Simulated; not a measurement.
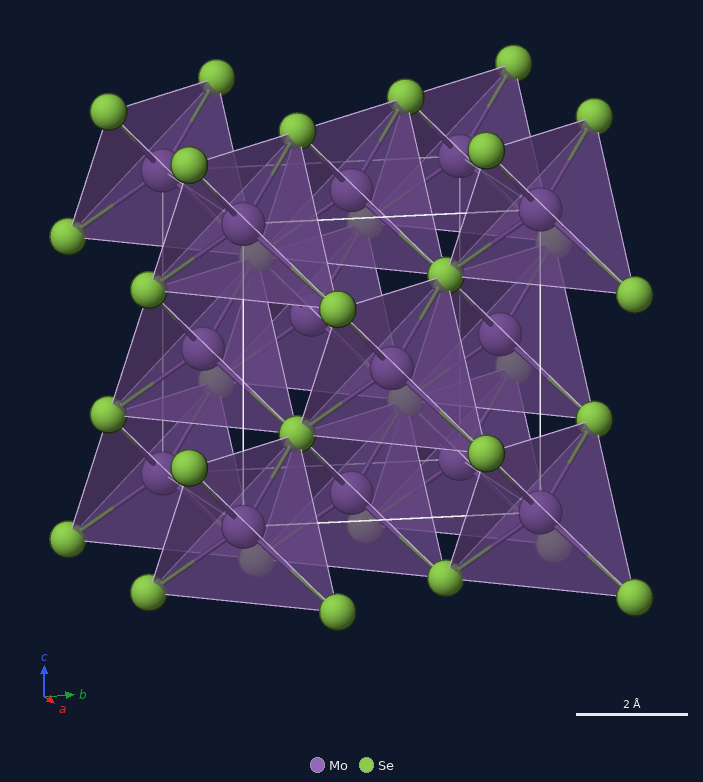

*The structure (polyhedral view of the cell 4 times as large as that of the calculation, set on its symmetry axes, seen slightly off an axis; polyhedra are completed across the faces of the cell). An atom can appear more than once, as a periodic image.*

# Single-point calculation, with input and output: MoSe

MoSe (2 atoms in the cell), computed with DFT PBEsol+U, scalar-relativistic, plane waves, PAW, Ueff = 7 eV on Mo d, spin-polarised.

The structure was built on a prototype by a generator; it need not be a known phase. It belongs to a series of runs on one base structure; here: large parallel starting moments. Figures and captions count atoms from 1; the log counts them from 0 in places.

## The input
```yaml
crystal:
  lattice:
    - [0.0, 2.7888866642, 2.7888866642]
    - [2.7888866642, 0.0, 2.7888866642]
    - [2.7888866642, 2.7888866642, 0.0]
  atoms:
    - { symbol: Mo, position: [0.0, 0.0, 0.0], spin: 3.5 }
    - { symbol: Se, position: [0.25, 0.25, 0.25] }
basis:
  ecutwfc: 420
kpoints:
  mp_grid: { grid: [14, 14, 14] }
hamiltonian:
  xc: pbesol
  hubbard: { sites: [{ species: Mo, l: d, u_eff: 7.0 }] }
scf:
  occupations: { method: gaussian, width: 0.05 }
output:
  forces: true
  stress: true
  eigenvalues: true
  populations: true
magnetization:
  spin_polarized: true
```

Hardware: 1 thread of Intel Xeon (Granite Rapids), 192 GiB of memory available, shared host.

Launch command:
```bash
dft run input.yaml --threads 1 --pin off --max-ram 2560MiB --backend cpu --events-out ev --progress --plain --runs-dir out
```

## Output
```
Mo: projections on atomic orbitals take those of the free atom [Ar 3d10] 4s2 4p6 4d5 5s1, of charge +0.00 (hamiltonian.pseudopotentials.projection_atoms); the dataset's partial waves leave at most 6.0e-6 of an orbital's norm unspanned inside its sphere
Se: projections on atomic orbitals take those of the free atom [Ar] 3d10 4s2 4p4, of charge +0.00 (hamiltonian.pseudopotentials.projection_atoms); the dataset's partial waves leave at most 2.3e-6 of an orbital's norm unspanned inside its sphere
Engine: dft, x86_64-unknown-linux-gnu
Pseudopotentials: kind: paw
Pseudopotential: Mo, paw, valence charge 14, recommended cutoff 420 eV (normal), Mo.paw
Pseudopotential: Se, paw, valence charge 16, recommended cutoff 420 eV (normal), Se.paw
Functional definition: PBEsol
  exchange = pbesol_x
  correlation = pbesol_c
Crystal: 2 atoms, lattice volume = 43.383 Å³
Basis set: ecut = 420 eV, 869 PW (Γ), exchange–correlation on 54×54×54 points (8 copies of the dense FFT grid, shifted against one another)
Bands: 21, of which v1, the nominal top of the filled ones, is band 15 counted from 1 (14 counted from 0)
Symmetry: 24 space group operations
Space group: F-43m (ITA 216), of the structure as read, at distance tolerance 3.5e-5 Å
Magnetic group: BNS 216.74 (UNI 1576), of the structure as read, at distance tolerance 3.5e-5 Å
k-points: 104 of 2744 (time reversal used)
Non-local potential: Mo, projectors of the file, l = 0: 3, l = 1: 2, l = 2: 2, l = 3: 1
Non-local potential: Se, projectors of the file, l = 0: 2, l = 1: 2, l = 2: 3, l = 3: 1
PAW form: soft (Blöchl's): semilocal exchange-correlation on the pseudo side does not see the compensation charge
PAW frozen core: Mo, regenerated for the run's functional, and the local potential with it (the file was generated under x = pbe(κ = 0.804, μ = 0.2195149727645171), c = pbe(β = 0.06672455060314922))
PAW frozen core: Se, regenerated for the run's functional, and the local potential with it (the file was generated under x = pbe(κ = 0.804, μ = 0.2195149727645171), c = pbe(β = 0.06672455060314922))
PAW one-centre angular grid: Mo, 590 points (default); XC on 64 Gauss nodes
PAW one-centre angular grid: Se, 590 points (default); XC on 64 Gauss nodes
Initial density: superposition of atomic densities (chi_scale 0.1, normalization cell)
Starting moments: Σ|m| = 3.5 μB on 1 of 2 sites
Initial wavefunctions: pseudopotential atomic-orbital guess
Functional: x = pbesol(κ = 0.804, μ = 0.12345679012345678), c = pbesol(β = 0.046)
SCF iter   1: F=—  HF=-10314.689317 eV  |F-HF|=—  |Δ(HF+E_count)|=         —  Δρ=5.04e-2 (↑4.97e-2 ↓5.04e-2)  dr2=1.00e0  dr2_m=8.37e-1  M=4.000 μB ∫|m|=4.168 μB  β_m=0.30  ethr=3.10e-3  ⟨swp⟩=5.9  Hψ=20121  notcnv=0
preconditioner: auto → Kerker (q_TF=auto, 2.566 Å⁻¹)  [metal: Δε(μ)=0.017 eV  Ē_g=11.224 eV  σ=0.050 eV  W_gap=0.19  n_scr=14 (ndim 8)  ℏωp=19.5 eV  f_vac=0.000  D(μ)=1.34/eV (n_scr^D=14)]
spin=Collinear: Kerker preconditioning applied to the charge; magnetization (m = ρ↑ − ρ↓) channel mixes plain (no charge-response kernel on spin).
SCF iter   2: F=—  HF=-10314.882999 eV  |F-HF|=—  |Δ(HF+E_count)|=   1.94e-1  Δρ=3.75e-2 (↑3.43e-2 ↓3.75e-2)  dr2=5.17e-1  dr2_m=4.29e-1  M=4.000 μB ∫|m|=4.226 μB  β_m=0.30  ethr=3.10e-3  ⟨swp⟩=2.0  Hψ=6902  notcnv=0  defer=251
SCF iter   3: F=—  HF=-10314.933436 eV  |F-HF|=—  |Δ(HF+E_count)|=   5.04e-2  Δρ=2.55e-2 (↑2.11e-2 ↓2.55e-2)  dr2=3.24e-2  dr2_m=2.10e-1  M=4.000 μB ∫|m|=4.299 μB  β_m=1.00  ethr=1.72e-3  ⟨swp⟩=2.2  Hψ=6412  notcnv=0  defer=258
SCF iter   4: F=—  HF=-10315.171835 eV  |F-HF|=—  |Δ(HF+E_count)|=   2.38e-1  Δρ=4.12e-3 (↑3.16e-3 ↓4.12e-3)  dr2=1.11e-2  dr2_m=3.77e-3  M=4.000 μB ∫|m|=4.400 μB  β_m=1.00  ethr=1.08e-4  ⟨swp⟩=2.4  Hψ=9294  notcnv=0  defer=261
SCF iter   5: F=—  HF=-10315.180582 eV  |F-HF|=—  |Δ(HF+E_count)|=   8.75e-3  Δρ=1.74e-3 (↑1.74e-3 ↓1.10e-3)  dr2=2.35e-3  dr2_m=2.48e-4  M=4.000 μB ∫|m|=4.432 μB  β_m=0.30  ethr=3.69e-5  ⟨swp⟩=2.2  Hψ=6660  notcnv=0  defer=261
Mixer restart at iter 5: flushing history
spin-set hold released at iteration 5 (site moments contracting): the magnetisation degrees of freedom join the quasi-Newton model from the next iteration; the mixer history was flushed
SCF iter   6: F=—  HF=-10315.181114 eV  |F-HF|=—  |Δ(HF+E_count)|=   5.32e-4  Δρ=1.40e-3 (↑1.40e-3 ↓8.63e-4)  dr2=1.65e-3  dr2_m=1.65e-4  M=4.000 μB ∫|m|=4.437 μB  β_m=0.64  ethr=7.83e-6  ⟨swp⟩=2.1  Hψ=5468  notcnv=0  defer=261
SCF iter   7: F=—  HF=-10315.183354 eV  |F-HF|=—  |Δ(HF+E_count)|=   2.24e-3  Δρ=3.72e-4 (↑3.62e-4 ↓3.72e-4)  dr2=2.92e-4  dr2_m=1.22e-5  M=4.000 μB ∫|m|=4.450 μB  β_m=0.62  ethr=5.50e-6  ⟨swp⟩=2.0  Hψ=7954  notcnv=0  defer=261
SCF iter   8: F=—  HF=-10315.183429 eV  |F-HF|=—  |Δ(HF+E_count)|=   7.48e-5  Δρ=2.33e-4 (↑2.14e-4 ↓2.33e-4)  dr2=1.28e-4  dr2_m=3.05e-6  M=4.000 μB ∫|m|=4.452 μB  β_m=0.81  ethr=9.74e-7  ⟨swp⟩=2.0  Hψ=6185  notcnv=0  defer=261
SCF iter   9: F=—  HF=-10315.183505 eV  |F-HF|=—  |Δ(HF+E_count)|=   7.65e-5  Δρ=5.19e-5 (↑5.19e-5 ↓5.01e-5)  dr2=6.88e-6  dr2_m=1.23e-7  M=4.000 μB ∫|m|=4.453 μB  β_m=0.91  ethr=4.25e-7  ⟨swp⟩=2.0  Hψ=5158  notcnv=0  defer=261
SCF iter  10: F=—  HF=-10315.183510 eV  |F-HF|=—  |Δ(HF+E_count)|=   4.91e-6  Δρ=1.47e-5 (↑1.37e-5 ↓1.47e-5)  dr2=2.37e-7  dr2_m=2.39e-8  M=4.000 μB ∫|m|=4.453 μB  β_m=0.95  ethr=2.29e-8  ⟨swp⟩=2.0  Hψ=5454  notcnv=0  defer=261
SCF iter  11: F=-10315.183510 eV  HF=-10315.183510 eV  |F-HF|=6.93e-9  |Δ(HF+E_count)|=   2.64e-7  Δρ=2.52e-6 (↑1.74e-6 ↓2.52e-6)  dr2=3.93e-9  dr2_m=6.62e-10  M=4.000 μB ∫|m|=4.453 μB  ethr=3.33e-10  ⟨swp⟩=7.9  Hψ=19094  notcnv=0
SCF 1 converged in 11 iterations: F = -10315.183510 eV  dr2 = 3.93e-9
  greatest PAW one-centre occupation: 1.000 electrons in one spin orbital (limit 2), on the Se atom at site 1 (counted from 0), in its partial waves of l = 2
```

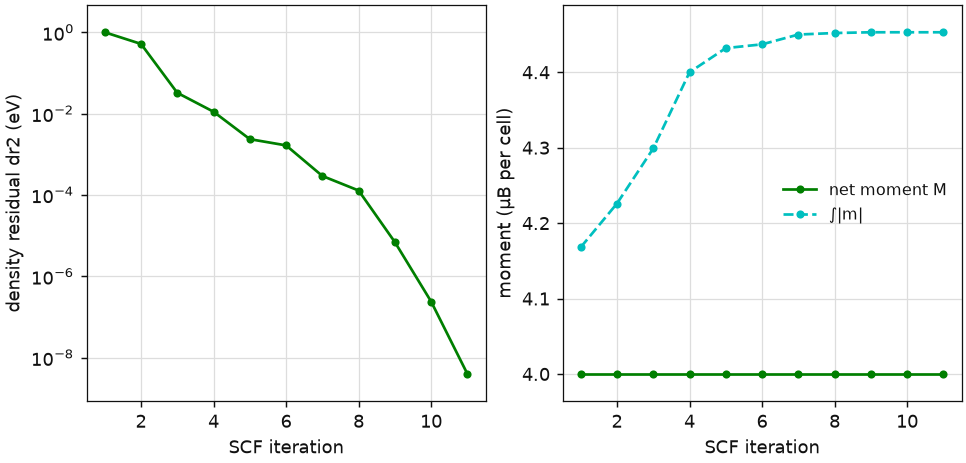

*Convergence of the self-consistent field: density residual dr2 and magnetic moment against the SCF iteration.*

The residual falls at every step. The net moment stays at 4.0 μB per cell.

```
SCF converged after 11 iterations
Magnetization: 4.0000 μB (17.0000 up, 13.0000 down)
Absolute magnetization: 4.4288 μB (∫|ρ↑−ρ↓|, with the PAW one-centre terms)
Spin contamination: 0.1953 ħ² per cell (⟨S²⟩ above its minimum at these occupations)
Per-site moments (μB) at R_I (Å): [(2.741857320164913, 0.996289263532547), (-0.18027036793940834, 0.996289263532547)]
Free energy (F): -10315.183510 eV
Harris-Foulkes:  -10315.183510 eV  (|F-HF|=6.93e-9)
Internal energy: -10315.182712 eV  (E = F + TS)
E sigma→0 (E₀):  -10315.183111 eV
Entropy (-TS):   -0.000799 eV (-0.399 meV/atom)
Fermi energy:    12.845050 eV
--- Per-component energies (eV) ---
  E_band       = -504.684896
  E_kinetic    = 573.019644
  E_local      = -3654.060646  (includes V_loc(G=0)·N_el)
  E_nonlocal   = -441.809676
  E_hartree    = 1644.875189
  E_xc         = -288.427765
  E_vxc        = -330.081023  (∫ρ·V_xc dr)
  E_hubbard    = 2.894505  (on-site DFT+U / exact-exchange correction)
  E_vhub       = -11.791942  (the Hubbard potential's part of the band-sum identity)
  E_paw        = -5014.135284  (= ΣΔE_a)
  E_vpaw       = 70.289135  (= ΣTr[D̂ρ^β])
  E_aug_tail   = -0.000560  (compensation charges beyond the density's cutoff)
  E_ewald      = -3138.755868
  E_core_change = 1.217750  (= ΣΔE_core)
  E_smearing   = -0.000799  (= −TS)
  E_closure    = 0.000000  (closes the sum)
  Σ components = -10315.183510   (vs F -10315.183510, Δ=0.00e0)
--- Forces (eV/Å), atoms counted from 1 ---
  atom   1  Mo     0.00000000    -0.00000000     0.00000000
  atom   2  Se    -0.00000000    -0.00000000    -0.00000000
  max |Σ_I F_I| component: 1.20e-16 eV/Å
--- Stress (GPa, compression-positive) ---
       34.992953       0.000000      -0.000000
        0.000000      34.992953      -0.000000
        0.000000      -0.000000      34.992953
  P = ⅓ Tr σ = 34.9930 GPa (349.930 kbar)
--- Band table (eV; the first three rows and the last of 208) ---
  k-point 0 ↑: bands = ["-48.8047", "-35.6446", "-35.6446", "-35.6446", "-35.6291", "-35.6291", "-23.1412", "-23.1412", "-23.1412", "-2.3073", "5.5166", "5.5166", "5.5166", "7.6924", "7.6924", "13.2136", "15.5892", "15.5892", "15.5892", "19.6987", "19.6987"]
  k-point 1 ↑: bands = ["-48.8045", "-35.6446", "-35.6446", "-35.6444", "-35.6291", "-35.6291", "-23.1451", "-23.1418", "-23.1418", "-2.2810", "5.4949", "5.5475", "5.5475", "7.6782", "7.6782", "13.3272", "15.3789", "15.5267", "15.5267", "19.4556", "19.7581"]
  k-point 2 ↑: bands = ["-48.8044", "-35.6445", "-35.6445", "-35.6437", "-35.6290", "-35.6290", "-23.1558", "-23.1434", "-23.1434", "-2.2101", "5.4603", "5.6280", "5.6280", "7.6556", "7.6556", "13.4382", "15.0062", "15.3170", "15.3170", "18.9429", "19.9443"]
  k-point 103 ↓: bands = ["-46.5946", "-35.6842", "-35.6838", "-35.6814", "-35.6717", "-35.6716", "-20.7748", "-20.7404", "-20.7304", "-1.0055", "7.8732", "8.3105", "9.0529", "14.2722", "15.7381", "17.0255", "17.2224", "18.4251", "20.7013", "21.6125", "21.7700"]
Occupation matrices written to [file]
--- Löwdin populations: 2 sites ---
  site symbol       q [e]    m [muB]
     0     Mo     13.4809     4.1460
     1     Se     16.3596    -0.2783
  spilling = 0.005317 (of n_electrons = 30.000000)
```

## File populations.tsv
```
# site	symbol	l	j	q_up	q_dn
# orbitals = lowdin
# n_electrons = 30.000000
# spilling = 0.005317
# projection_atom_Mo: [Ar 3d10] 4s2 4p6 4d5 5s1
# projection_atom_Se: [Ar] 3d10 4s2 4p4
0	Mo	0_4S	-	0.987530	0.987820
0	Mo	0_5S	-	0.283726	0.209564
0	Mo	1_4P	-	2.992472	2.994299
0	Mo	2_4D	-	4.549693	0.475788
1	Se	0_4S	-	0.877096	0.846886
1	Se	1_4P	-	2.163641	2.472284
1	Se	2_3D	-	4.999911	4.999776
```

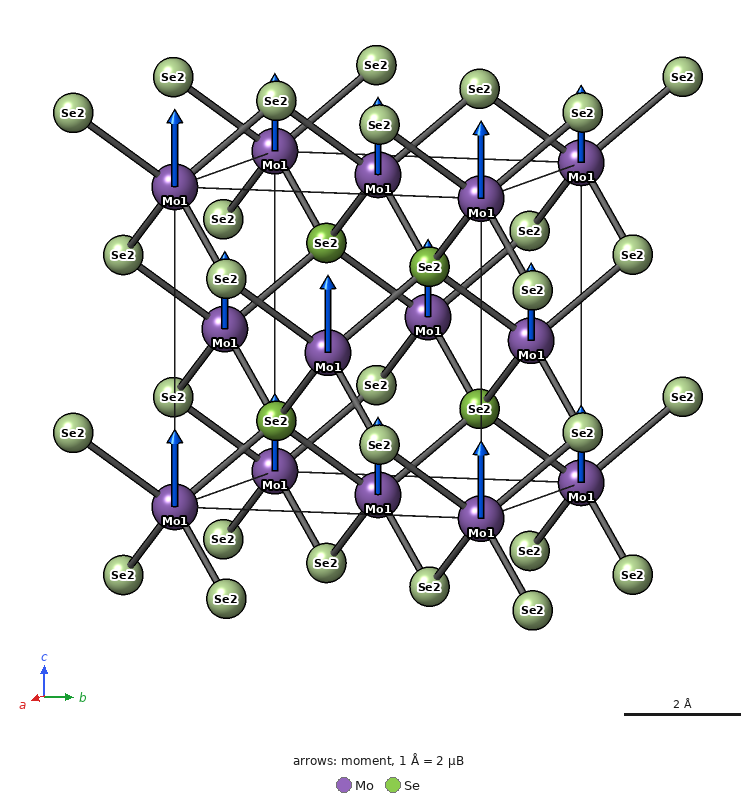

*Magnetic moments of the sites as blue arrows (ball-and-stick view of the cell 4 times as large as that of the calculation, set on its symmetry axes, seen slightly off an axis; neighbours outside the cell are drawn fainter; atoms are numbered from 1 in the order of the input); small moments hardly show. The run is collinear, so the axis drawn is arbitrary.*

Site moments: Mo1 (2.74 μB); Se2 (−0.18 μB). They are counted near the atoms and needn't add up to the moment of the cell.

## Results in brief

- outcome: converged
- space group (tolerance 0.01 Å): F-43m (216)
- electrons treated: 30
- free energy: −10315.1835 eV
- Fermi energy: 12.845 eV
- gap on the k-point mesh: none (metallic)
- net moment of the cell: 4.00 μB
- integrated absolute moment: 4.43 μB
- pressure: 34.99 GPa
- largest force (length of the vector): under 0.001 eV/Å
- wall time: 13 s
- peak memory: 0.53 GiB

## Notes

The electronic state found may not be the lowest one. The cell is under a pressure of 35 GPa at this level, so it is not at its equilibrium volume.
